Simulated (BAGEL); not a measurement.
# C5H4O2 (2-furaldehyde) at HF/STO-3G (density fitting with cc-pvqz-jkfit)

Aim: the vertical singlet–triplet gap of C5H4O2 (2-furaldehyde) at HF/STO-3G (density fitting with cc-pvqz-jkfit), from 2 runs. 

Program for the calculation: BAGEL 1.2.2.

1 further run of the same task is left out (set aside as unsound or not needed). Runs told in other sessions of the task aren't counted.

## (1) Starting point

C5H4O2 has 11 atoms, charge 0, and is taken as a singlet. SMILES: `O=Cc1ccco1`. Geometry: relaxed at PBE0-D4/def2-TZVP. This is one conformer, not always the lowest.

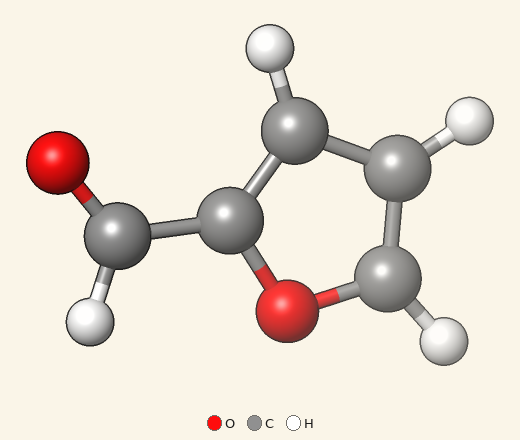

Viewed from a chosen angle; oxygen red, carbon grey, hydrogen white.

## (2) The energy at HF/STO-3G (density fitting with cc-pvqz-jkfit)

File hf.json:

```json
{ "bagel" : [

{
  "title" : "molecule",
  "basis" : "sto-3g",
  "df_basis" : "cc-pvqz-jkfit",
  "angstrom" : true,
  "geometry" : [
    { "atom" : "O", "xyz" : [       0.367230,      -1.650660,       2.356660 ] },
    { "atom" : "C", "xyz" : [       0.061690,      -1.675540,       1.189180 ] },
    { "atom" : "C", "xyz" : [       0.014960,      -0.500530,       0.341860 ] },
    { "atom" : "C", "xyz" : [       0.266770,       0.821670,       0.565710 ] },
    { "atom" : "C", "xyz" : [       0.045410,       1.481990,      -0.665060 ] },
    { "atom" : "C", "xyz" : [      -0.324590,       0.513440,      -1.546740 ] },
    { "atom" : "O", "xyz" : [      -0.348210,      -0.687980,      -0.956540 ] },
    { "atom" : "H", "xyz" : [      -0.209870,      -2.619450,       0.674360 ] },
    { "atom" : "H", "xyz" : [       0.572770,       1.246420,       1.508260 ] },
    { "atom" : "H", "xyz" : [       0.145060,       2.534390,      -0.876660 ] },
    { "atom" : "H", "xyz" : [      -0.591230,       0.536230,      -2.591030 ] }
  ]
},

{
  "title" : "hf"
},

{
  "title" : "print",
  "file" : "orbitals.molden",
  "orbitals" : true
}

]}
```

Started as:

```bash
$ BAGEL_NUM_THREADS=1 BAGEL hf.json > hf.out
```

The log of the run:

```text
* using 1 threads per process

  ===============================================================
  ===============================================================

  *** Geometry ***

  { "atom" : "O", "xyz" : [      0.693964,     -3.119295,      4.453442 ] },
  { "atom" : "C", "xyz" : [      0.116577,     -3.166312,      2.247225 ] },
  { "atom" : "C", "xyz" : [      0.028270,     -0.945865,      0.646022 ] },
  { "atom" : "C", "xyz" : [      0.504122,      1.552731,      1.069037 ] },
  { "atom" : "C", "xyz" : [      0.085812,      2.800555,     -1.256781 ] },
  { "atom" : "C", "xyz" : [     -0.613386,      0.970261,     -2.922915 ] },
  { "atom" : "O", "xyz" : [     -0.658022,     -1.300094,     -1.807599 ] },
  { "atom" : "H", "xyz" : [     -0.396597,     -4.950043,      1.274356 ] },
  { "atom" : "H", "xyz" : [      1.082378,      2.355392,      2.850198 ] },
  { "atom" : "H", "xyz" : [      0.274124,      4.789303,     -1.656647 ] },
  { "atom" : "H", "xyz" : [     -1.117263,      1.013328,     -4.896337 ] },

  Number of auxiliary basis functions:      946

  Since a DF basis is specified, we compute 2- and 3-index integrals:
    o Being stored without compression. Storage requirement is 0.012 GB

  Number of basis functions:       39
  Number of electrons      :       50

    * METHOD: MOLECULE                             1.29

  *** RHF ***

  === Nuclear Repulsion ===
   272.1943841111

      * DIIS with orbital gradients will be used.

  === RHF iteration (sto-3g) ===
      0       -336.78873215          0.01863309           0.09
      1       -336.91303238          0.01299048           0.09
      2       -336.97421812          0.00175128           0.09
      3       -336.97699917          0.00071158           0.09
      4       -336.97744231          0.00028478           0.09
      5       -336.97754166          0.00010128           0.09
      6       -336.97755126          0.00004275           0.10
      7       -336.97755288          0.00001308           0.09
      8       -336.97755305          0.00000509           0.09
      9       -336.97755307          0.00000211           0.09
     10       -336.97755308          0.00000083           0.09
     11       -336.97755308          0.00000033           0.09
     12       -336.97755308          0.00000014           0.09
     13       -336.97755308          0.00000006           0.09
     14       -336.97755308          0.00000003           0.09
     15       -336.97755308          0.00000001           0.09
     16       -336.97755308          0.00000000           0.09
    * SCF iteration converged.

    * Permanent dipole moment:
           (    0.123156,    -0.366918,     0.684426) a.u.

    * METHOD: HF                                   1.74

    * METHOD: PRINT                                0.00

  ===============================================================
```

Run time: 3.3 s. Hardware: 1 thread of Intel Xeon Platinum 8259CL at 2.50GHz (Skylake/Cascade Lake), shared host; peak memory 0.11 GiB.

## (3) The triplet

File calc.json:

```json
{ "bagel" : [

{
  "title" : "molecule",
  "basis" : "sto-3g",
  "df_basis" : "cc-pvqz-jkfit",
  "angstrom" : true,
  "geometry" : [
    { "atom" : "O", "xyz" : [       0.367230,      -1.650660,       2.356660 ] },
    { "atom" : "C", "xyz" : [       0.061690,      -1.675540,       1.189180 ] },
    { "atom" : "C", "xyz" : [       0.014960,      -0.500530,       0.341860 ] },
    { "atom" : "C", "xyz" : [       0.266770,       0.821670,       0.565710 ] },
    { "atom" : "C", "xyz" : [       0.045410,       1.481990,      -0.665060 ] },
    { "atom" : "C", "xyz" : [      -0.324590,       0.513440,      -1.546740 ] },
    { "atom" : "O", "xyz" : [      -0.348210,      -0.687980,      -0.956540 ] },
    { "atom" : "H", "xyz" : [      -0.209870,      -2.619450,       0.674360 ] },
    { "atom" : "H", "xyz" : [       0.572770,       1.246420,       1.508260 ] },
    { "atom" : "H", "xyz" : [       0.145060,       2.534390,      -0.876660 ] },
    { "atom" : "H", "xyz" : [      -0.591230,       0.536230,      -2.591030 ] }
  ]
},

{
  "title" : "uhf",
  "nopen" : 2
},

{
  "title" : "print",
  "file" : "orbitals.molden",
  "orbitals" : true
}

]}
```

Started as:

```bash
$ BAGEL_NUM_THREADS=1 BAGEL calc.json > calc.out
```

The log of the run:

```text
* using 1 threads per process

  ===============================================================
  ===============================================================

  *** Geometry ***

  { "atom" : "O", "xyz" : [      0.693964,     -3.119295,      4.453442 ] },
  { "atom" : "C", "xyz" : [      0.116577,     -3.166312,      2.247225 ] },
  { "atom" : "C", "xyz" : [      0.028270,     -0.945865,      0.646022 ] },
  { "atom" : "C", "xyz" : [      0.504122,      1.552731,      1.069037 ] },
  { "atom" : "C", "xyz" : [      0.085812,      2.800555,     -1.256781 ] },
  { "atom" : "C", "xyz" : [     -0.613386,      0.970261,     -2.922915 ] },
  { "atom" : "O", "xyz" : [     -0.658022,     -1.300094,     -1.807599 ] },
  { "atom" : "H", "xyz" : [     -0.396597,     -4.950043,      1.274356 ] },
  { "atom" : "H", "xyz" : [      1.082378,      2.355392,      2.850198 ] },
  { "atom" : "H", "xyz" : [      0.274124,      4.789303,     -1.656647 ] },
  { "atom" : "H", "xyz" : [     -1.117263,      1.013328,     -4.896337 ] },

  Number of auxiliary basis functions:      946

  Since a DF basis is specified, we compute 2- and 3-index integrals:
    o Being stored without compression. Storage requirement is 0.012 GB

  Number of basis functions:       39
  Number of electrons      :       50

    * METHOD: MOLECULE                             1.27

  *** Open-shell HF ***

  === Nuclear Repulsion ===
   272.1943841111

      * DIIS with orbital gradients will be used.

  === UHF iteration (sto-3g) ===
      0       -336.60181430          0.03462001           0.20
      1       -336.74389206          0.02517673           0.18
      2       -336.81928382          0.01353928           0.19
      3       -336.85348416          0.00291354           0.18
      4       -336.87002534          0.00214428           0.19
      5       -336.88275266          0.00147297           0.18
      6       -336.89134182          0.00071176           0.18
      7       -336.89300071          0.00030176           0.18
      8       -336.89323074          0.00011785           0.18
      9       -336.89325894          0.00005663           0.18
     10       -336.89326574          0.00002463           0.18
     11       -336.89326713          0.00000944           0.19
     12       -336.89326734          0.00000403           0.18
     13       -336.89326739          0.00000207           0.18
     14       -336.89326741          0.00000092           0.18
     15       -336.89326741          0.00000028           0.18
     16       -336.89326741          0.00000012           0.18
     17       -336.89326741          0.00000007           0.18
     18       -336.89326741          0.00000004           0.18
     19       -336.89326741          0.00000003           0.18
     20       -336.89326741          0.00000002           0.19
     21       -336.89326741          0.00000002           0.18
     22       -336.89326741          0.00000001           0.19
     23       -336.89326741          0.00000001           0.19
    * SCF iteration converged.

    * S^2 (UHF) is 2.5074

    * Permanent dipole moment:
           (    0.049858,    -0.719679,     0.601048) a.u.

    * METHOD: UHF                                  4.61

    * METHOD: PRINT                                0.00

  ===============================================================
```

It took 6.3 s on 1 thread of Intel Xeon Platinum 8259CL at 2.50GHz (Skylake/Cascade Lake), shared host; peak memory 0.11 GiB.

## (4) Summary of results

At HF/STO-3G (density fitting with cc-pvqz-jkfit):

| quantity | value |
| --- | --- |
| singlet: total energy | -336.97755 Eh |
| singlet: dipole moment | 2.00 D |
| singlet: HOMO energy | -7.24 eV |
| singlet: LUMO energy | 5.73 eV |
| singlet: HOMO–LUMO gap | 12.97 eV |
| triplet: total energy | -336.89327 Eh |
| triplet: dipole moment | 2.39 D |
| triplet: ⟨S²⟩ | 2.507 |
| vertical energy of the triplet above the singlet | 2.294 eV |

In words: At this shape the triplet lies 2.29 eV (221 kJ/mol) above the singlet. In a minimal basis such a difference can be off by several eV, whatever the method. ⟨S²⟩ (triplet) is 2.51 where a pure triplet has 2.00: the reference is spin-contaminated.
